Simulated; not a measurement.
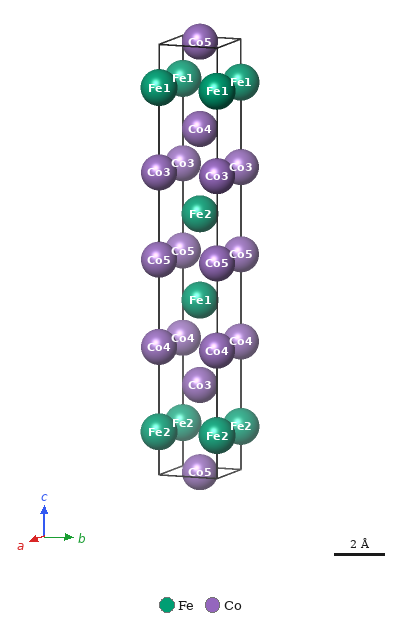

Figure 1. The structure as given in the input (spheres-only view of the cell 2 times as large as that of the calculation, set on its symmetry axes, seen slightly off an axis; atoms are numbered from 1 in the order of the input). An atom can appear more than once, as a periodic image.

# Run report: Fe₂Co₃, geometry relaxation (part 1 of 2)

Fe₂Co₃ (5 atoms in the cell), computed with DFT, PBE, plane waves, PAW, spin-polarised.

The structure was made by a generator, so it may or may not be a known phase. Figures and captions count atoms from 1; the log counts them from 0 in places.

**The program's output**
```
basis.fft_grid_basis auto: the FFT boxes are laid along the combinations [[1, 0, 1], [0, 1, 1], [0, 0, 1]] of the cell's own vectors, 2.533, 2.533 and 8.981 Å long. The dense box has 18×18×64 points. Along the cell's own vectors, as sized, it would have 64×64×64, 12.64 times as many. Of the 16 symmetry operations that the crystal satisfies within crystal.symmetry.tolerance (time reversal apart; of a slab, those that keep its plane) the dense box along the cell's own vectors carries 16, and the one as laid loses 12 of those. basis.fft_grid_basis: typed keeps the cell's own vectors: state it where this run's energies or levels are differenced outside the engine with another run's, or held beside a run that keeps those vectors.
Engine: dft, x86_64-unknown-linux-gnu
Pseudopotentials: kind: paw
Pseudopotential: Fe, paw, valence charge 16, recommended cutoff 420 eV (normal), Fe.paw
Pseudopotential: Co, paw, valence charge 17, recommended cutoff 420 eV (normal), Co.paw
Functional definition: PBE
  parameter kappa = 0.804
  parameter beta = 0.06672455060314922
  exchange = pbe_x(kappa = kappa, mu = beta*pi^2/3)
  correlation = pbe_c(beta = beta)
Crystal: 5 atoms, lattice volume = 56.470 Å³
Basis set: ecut = 420 eV, 1069 PW (Γ), FFT grids on a1+a3, a2+a3, a3, exchange–correlation on 36×36×128 points (8 copies of the dense FFT grid, shifted against one another)
Bands: 57, of which v1, the nominal top of the filled ones, is band 42 counted from 1 (41 counted from 0)
Symmetry: 16 space group operations
Space group: I4/mmm (ITA 139), of the structure as read, at distance tolerance 3.8e-5 Å
Magnetic group: BNS 139.531 (UNI 1191), of the structure as read, at distance tolerance 3.8e-5 Å
k-points: 641 of 8000
Non-local potential: Fe, projectors of the file, l = 0: 3, l = 1: 2, l = 2: 3, l = 3: 1
Non-local potential: Co, projectors of the file, l = 0: 3, l = 1: 2, l = 2: 3, l = 3: 1
PAW form: soft (Blöchl's): semilocal exchange-correlation on the pseudo side does not see the compensation charge
PAW one-centre angular grid: Fe, 590 points (default); XC on 64 Gauss nodes
PAW one-centre angular grid: Co, 590 points (default); XC on 64 Gauss nodes
Initial density: superposition of atomic densities (chi_scale 0.1, normalization cell)
Starting moments: Σ|m| = 11.41 μB on 5 of 5 sites
Initial wavefunctions: pseudopotential atomic-orbital guess
Functional: x = pbe(κ = 0.804, μ = 0.2195149727645171), c = pbe(β = 0.06672455060314922)
SCF iter   1: F=—  HF=-24338.031651 eV  |F-HF|=—  |Δ(HF+E_count)|=         —  Δρ=8.39e-2 (↑4.37e-2 ↓8.39e-2)  dr2=5.36e0  dr2_m=3.25e-1  M=10.393 μB ∫|m|=10.683 μB  β_m=0.30  ethr=3.10e-3  ⟨swp⟩=5.2  Hψ=234688  notcnv=0
Mixer restart at iter 1: flushing history
preconditioner: auto → Kerker (q_TF=auto, 2.909 Å⁻¹)  [metal: Δε(μ)=0.000 eV  Ē_g=8.474 eV  σ=0.025 eV  W_gap=0.00  n_scr=24 (ndim 8)  ℏωp=32.4 eV  f_vac=0.000  D(μ)=5.39/eV (n_scr^D=78)]
spin=Collinear: Kerker preconditioning applied to the charge; magnetization (m = ρ↑ − ρ↓) channel mixes plain (no charge-response kernel on spin).
SCF iter   2: F=—  HF=-24336.417409 eV  |F-HF|=—  |Δ(HF+E_count)|=    1.61e0  Δρ=3.71e-2 (↑1.37e-2 ↓3.71e-2)  dr2=5.13e-1  dr2_m=2.56e-1  M=10.435 μB ∫|m|=10.813 μB  β_m=0.37  ethr=3.10e-3  ⟨swp⟩=2.2  Hψ=117443  notcnv=0  defer=6969
SCF iter   3: F=—  HF=-24337.718914 eV  |F-HF|=—  |Δ(HF+E_count)|=    1.30e0  Δρ=1.70e-2 (↑1.70e-2 ↓1.32e-2)  dr2=6.01e-2  dr2_m=9.09e-2  M=10.338 μB ∫|m|=10.827 μB  β_m=0.59  ethr=6.18e-4  ⟨swp⟩=2.2  Hψ=94680  notcnv=0  defer=6977
SCF iter   4: F=—  HF=-24339.003092 eV  |F-HF|=—  |Δ(HF+E_count)|=         —  Δρ=1.50e-2 (↑1.10e-2 ↓1.50e-2)  dr2=2.22e-1  dr2_m=1.24e-2  M=10.104 μB ∫|m|=10.710 μB  β_m=0.59  ethr=7.25e-5  ⟨swp⟩=2.9  Hψ=150655  notcnv=0  defer=6977
Mixer restart at iter 4: flushing history
SCF iter   5: F=—  HF=-24339.225997 eV  |F-HF|=—  |Δ(HF+E_count)|=   2.23e-1  Δρ=5.73e-3 (↑5.73e-3 ↓4.11e-3)  dr2=2.08e-2  dr2_m=3.43e-3  M=10.046 μB ∫|m|=10.688 μB  β_m=0.59  ethr=7.25e-5  ⟨swp⟩=3.0  Hψ=156522  notcnv=0  defer=6977
SCF iter   6: F=—  HF=-24339.253371 eV  |F-HF|=—  |Δ(HF+E_count)|=   2.74e-2  Δρ=5.94e-3 (↑3.80e-3 ↓5.94e-3)  dr2=4.30e-2  dr2_m=1.48e-3  M=10.018 μB ∫|m|=10.680 μB  β_m=0.68  ethr=2.51e-5  ⟨swp⟩=2.4  Hψ=140169  notcnv=0  defer=7052
SCF iter   7: F=—  HF=-24339.263095 eV  |F-HF|=—  |Δ(HF+E_count)|=   9.72e-3  Δρ=3.39e-3 (↑1.45e-3 ↓3.39e-3)  dr2=6.46e-3  dr2_m=9.03e-4  M=9.979 μB ∫|m|=10.670 μB  β_m=0.79  ethr=2.51e-5  ⟨swp⟩=2.1  Hψ=139692  notcnv=0  defer=7052
SCF iter   8: F=—  HF=-24339.267099 eV  |F-HF|=—  |Δ(HF+E_count)|=   4.00e-3  Δρ=2.16e-3 (↑1.76e-3 ↓2.16e-3)  dr2=3.32e-3  dr2_m=4.39e-4  M=9.984 μB ∫|m|=10.671 μB  β_m=0.84  ethr=7.79e-6  ⟨swp⟩=2.4  Hψ=118704  notcnv=0  defer=7052
SCF iter   9: F=—  HF=-24339.266850 eV  |F-HF|=—  |Δ(HF+E_count)|=   2.49e-4  Δρ=7.56e-4 (↑7.56e-4 ↓7.29e-4)  dr2=9.07e-4  dr2_m=1.05e-5  M=9.993 μB ∫|m|=10.677 μB  β_m=0.81  ethr=4.00e-6  ⟨swp⟩=2.0  Hψ=139316  notcnv=0  defer=7050
SCF iter  10: F=—  HF=-24339.266863 eV  |F-HF|=—  |Δ(HF+E_count)|=   1.27e-5  Δρ=3.40e-4 (↑1.84e-4 ↓3.40e-4)  dr2=1.39e-4  dr2_m=7.52e-6  M=9.989 μB ∫|m|=10.676 μB  β_m=0.81  ethr=1.09e-6  ⟨swp⟩=2.0  Hψ=103681  notcnv=0  defer=7050
SCF iter  11: F=—  HF=-24339.266873 eV  |F-HF|=—  |Δ(HF+E_count)|=   9.72e-6  Δρ=2.49e-4 (↑2.49e-4 ↓2.09e-4)  dr2=6.15e-5  dr2_m=7.33e-7  M=9.988 μB ∫|m|=10.675 μB  β_m=0.68  ethr=1.67e-7  ⟨swp⟩=2.0  Hψ=124215  notcnv=0  defer=7050
SCF iter  12: F=—  HF=-24339.266870 eV  |F-HF|=—  |Δ(HF+E_count)|=   2.45e-6  Δρ=1.19e-4 (↑1.09e-4 ↓1.19e-4)  dr2=1.72e-5  dr2_m=6.14e-7  M=9.988 μB ∫|m|=10.675 μB  β_m=0.84  ethr=7.41e-8  ⟨swp⟩=2.0  Hψ=91692  notcnv=0  defer=7050
SCF iter  13: F=—  HF=-24339.266870 eV  |F-HF|=—  |Δ(HF+E_count)|=   2.97e-7  Δρ=3.55e-5 (↑1.44e-5 ↓3.55e-5)  dr2=1.09e-6  dr2_m=9.47e-8  M=9.988 μB ∫|m|=10.675 μB  β_m=0.92  ethr=2.08e-8  ⟨swp⟩=2.1  Hψ=97363  notcnv=0  defer=7050
SCF iter  14: F=—  HF=-24339.266870 eV  |F-HF|=—  |Δ(HF+E_count)|=   1.25e-7  Δρ=1.99e-5 (↑1.33e-5 ↓1.99e-5)  dr2=6.54e-7  dr2_m=8.59e-9  M=9.988 μB ∫|m|=10.675 μB  β_m=0.77  ethr=1.32e-9  ⟨swp⟩=1.0  Hψ=73104  notcnv=0  defer=7050
SCF iter  15: F=—  HF=-24339.266870 eV  |F-HF|=—  |Δ(HF+E_count)|=   6.13e-8  Δρ=8.31e-6 (↑5.88e-6 ↓8.31e-6)  dr2=4.78e-8  dr2_m=7.58e-9  M=9.988 μB ∫|m|=10.675 μB  β_m=0.88  ethr=7.88e-10  ⟨swp⟩=2.1  Hψ=93347  notcnv=0  defer=7050
SCF iter  16: F=—  HF=-24339.266870 eV  |F-HF|=—  |Δ(HF+E_count)|=   1.70e-8  Δρ=1.13e-5 (↑2.83e-6 ↓1.13e-5)  dr2=1.58e-7  dr2_m=1.02e-8  M=9.988 μB ∫|m|=10.676 μB  β_m=0.94  ethr=5.76e-11  ⟨swp⟩=2.0  Hψ=95034  notcnv=0  defer=7050
SCF iter  17: F=-24339.266870 eV  HF=-24339.266870 eV  |F-HF|=3.08e-8  |Δ(HF+E_count)|=   2.54e-9  Δρ=4.44e-6 (↑2.27e-6 ↓4.44e-6)  dr2=3.11e-8  dr2_m=1.13e-9  M=9.988 μB ∫|m|=10.676 μB  ethr=5.76e-11  ⟨swp⟩=7.2  Hψ=287605  notcnv=0
SCF 1 converged in 17 iterations: F = -24339.266870 eV  dr2 = 3.11e-8
  greatest PAW one-centre occupation: 1.002 electrons in one spin orbital (limit 2), on the Fe atom at site 1 (counted from 0), in its partial waves of l = 1
relax step   1: F+E_penalty+E_count = -24339.26687003 eV  Δ(F+E_penalty+E_count) = +0.000e0 eV  max|allowed force component| = 2.688e-3 eV/Å  Δτ_max = 0.0000 Å  P = -0.010 GPa  Ω = 56.470 Å³  (17 SCF iters, dr2 threshold 1.00e-7 eV, accepted)
Initial density: handed on by an earlier stage of this run
Starting moments: Σ|m| = 11.41 μB on 5 of 5 sites; this step starts from the density that it was given
Initial wavefunctions: pseudopotential atomic-orbital guess (no wavefunctions were taken with the density)
iter 1 solved again at ethr=5.46e-9 eV; its pass at ethr=3.10e-3 eV (dr2=4.53e-6 eV) is discarded
SCF iter   1: F=—  HF=-24339.266870 eV  |F-HF|=—  |Δ(HF+E_count)|=         —  Δρ=1.99e-6 (↑1.99e-6 ↓7.85e-7)  dr2=2.41e-9  dr2_m=2.56e-10  M=9.988 μB ∫|m|=10.676 μB  β_m=0.65  ethr=5.46e-9  ⟨swp⟩=4.1  Hψ=496820  notcnv=0
preconditioner: auto → none  [metal: Δε(μ)=0.000 eV  Ē_g=8.724 eV  σ=0.025 eV  W_gap=0.00  n_scr=4 (ndim 8)  ℏωp=32.4 eV  f_vac=0.000  D(μ)=4.53/eV (n_scr^D=62)]
SCF iter   2: F=—  HF=-24339.266870 eV  |F-HF|=—  |Δ(HF+E_count)|=   5.87e-8  Δρ=2.33e-6 (↑2.33e-6 ↓1.31e-6)  dr2=8.57e-9  dr2_m=2.36e-10  M=9.988 μB ∫|m|=10.676 μB  β_m=0.30  ethr=2.90e-12  ⟨swp⟩=2.5  Hψ=132608  notcnv=0
SCF iter   3: F=—  HF=-24339.266870 eV  |F-HF|=—  |Δ(HF+E_count)|=   1.64e-9  Δρ=4.71e-7 (↑2.83e-7 ↓4.71e-7)  dr2=8.97e-10  dr2_m=2.48e-11  M=9.988 μB ∫|m|=10.676 μB  β_m=0.23  ethr=2.90e-12  ⟨swp⟩=2.0  Hψ=117068  notcnv=0
SCF iter   4: F=—  HF=-24339.266870 eV  |F-HF|=—  |Δ(HF+E_count)|=  3.64e-11  Δρ=2.35e-7 (↑2.35e-7 ↓2.13e-7)  dr2=5.59e-11  dr2_m=5.53e-12  M=9.988 μB ∫|m|=10.676 μB  β_m=0.47  ethr=1.08e-12  ⟨swp⟩=1.0  Hψ=73074  notcnv=0
SCF iter   5: F=—  HF=-24339.266870 eV  |F-HF|=—  |Δ(HF+E_count)|=  2.55e-11  Δρ=1.37e-7 (↑1.09e-7 ↓1.37e-7)  dr2=3.10e-11  dr2_m=2.12e-12  M=9.988 μB ∫|m|=10.676 μB  β_m=0.47  ethr=1.00e-12  ⟨swp⟩=1.0  Hψ=73074  notcnv=0
SCF iter   6: F=—  HF=-24339.266870 eV  |F-HF|=—  |Δ(HF+E_count)|=  1.09e-11  Δρ=8.16e-8 (↑5.86e-8 ↓8.16e-8)  dr2=1.09e-11  dr2_m=1.47e-12  M=9.988 μB ∫|m|=10.676 μB  β_m=0.44  ethr=1.00e-12  ⟨swp⟩=1.0  Hψ=73074  notcnv=0
SCF iter   7: F=—  HF=-24339.266870 eV  |F-HF|=—  |Δ(HF+E_count)|=    0.00e0  Δρ=5.27e-8 (↑3.86e-8 ↓5.27e-8)  dr2=1.82e-12  dr2_m=9.19e-13  M=9.988 μB ∫|m|=10.676 μB  β_m=0.72  ethr=1.00e-12  ⟨swp⟩=1.0  Hψ=73074  notcnv=0
SCF iter   8: F=—  HF=-24339.266870 eV  |F-HF|=—  |Δ(HF+E_count)|=  7.28e-12  Δρ=4.29e-8 (↑1.62e-8 ↓4.29e-8)  dr2=1.56e-12  dr2_m=1.64e-13  M=9.988 μB ∫|m|=10.676 μB  β_m=0.56  ethr=1.00e-12  ⟨swp⟩=1.0  Hψ=73074  notcnv=0
SCF iter   9: F=-24339.266870 eV  HF=-24339.266870 eV  |F-HF|=1.46e-11  |Δ(HF+E_count)|=    0.00e0  Δρ=1.07e-7 (↑1.98e-8 ↓1.07e-7)  dr2=1.87e-11  dr2_m=1.09e-12  M=9.988 μB ∫|m|=10.676 μB  ethr=1.00e-12  ⟨swp⟩=2.0  Hψ=192725  notcnv=0
SCF 2 converged in 9 iterations: F = -24339.266870 eV  dr2 = 1.87e-11
relax step   2: F+E_penalty+E_count = -24339.26687006 eV  Δ(F+E_penalty+E_count) = -2.918e-8 eV  max|allowed force component| = 2.734e-3 eV/Å  Δτ_max = 0.0000 Å  P = -0.010 GPa  Ω = 56.470 Å³  stress off target by 1.17e-2 GPa  SCF on the basis re-selected at this cell (its energy is not comparable with the rows above)  (9 SCF iters)
```

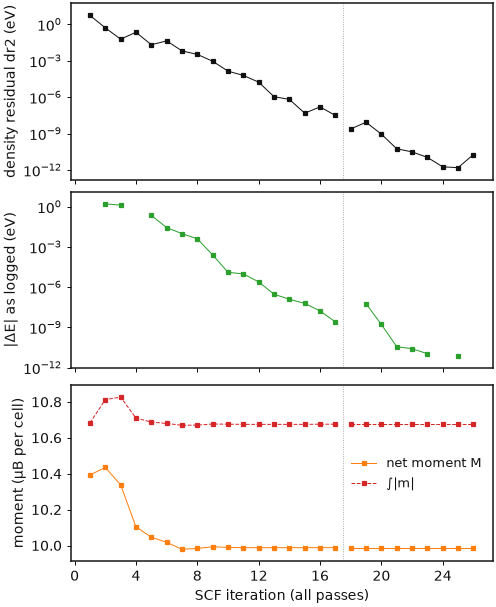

Figure 2. Convergence of the self-consistent field: density residual dr2, size of the energy change and magnetic moment against the SCF iteration. The dotted lines part the SCF passes of the relaxation: geometry steps, rejected trials and re-solves on a re-selected basis. The passes take 17 and 9 iterations. The net moment goes from 10.4 to 10.0 μB per cell.

```
basis re-selected at this cell: Δ(F+E_penalty+E_count) = -2.918e-8 eV, ΔP = +0.000 GPa vs the last step (what re-selecting the basis moved, of the pressure what is left beyond the Pulay correction that the steps carried, after the strain that the cell walked since its last selection, with what the two solves' SCF thresholds leave and, on support functions, any second-order correction that the steps lacked; it is no measure of the basis error at this ecutwfc). This SCF's stress stands 1.17e-2 GPa from its target on what of the cell is left free (relax.cell.stress_tol is 5.00e-2 GPa) and its largest allowed force component is 2.73e-3 eV/Å (relax.f_tol is 1.00e-2 eV/Å): within both
SCF converged after 9 iterations
Magnetization: 9.9884 μB (46.4942 up, 36.5058 down)
Absolute magnetization: 10.6776 μB (∫|ρ↑−ρ↓|, with the PAW one-centre terms)
Spin contamination: 0.1772 ħ² per cell (⟨S²⟩ above its minimum at these occupations)
Per-site moments (μB) at R_I (Å): [(2.6033612576718608, 1.0370525777965345), (2.6033612576718603, 1.0370525777965343), (1.728359953932853, 1.009496753487884), (1.7283599539328536, 1.009496753487884), (1.6146502209907183, 1.0370525777965343)]
Free energy (F): -24339.266870 eV
```

The run behind this (5 atoms in its input) needed 1.9 min of wall time on 4 threads of Intel Xeon 6975P-C (Granite Rapids), with a peak memory of 2.8 GiB. Command: `dft run input.yaml --threads 4 --pin off --max-ram 8192MiB --backend cpu --events-out ev --progress --plain --runs-dir out`. The host was shared, and the program was a development build.
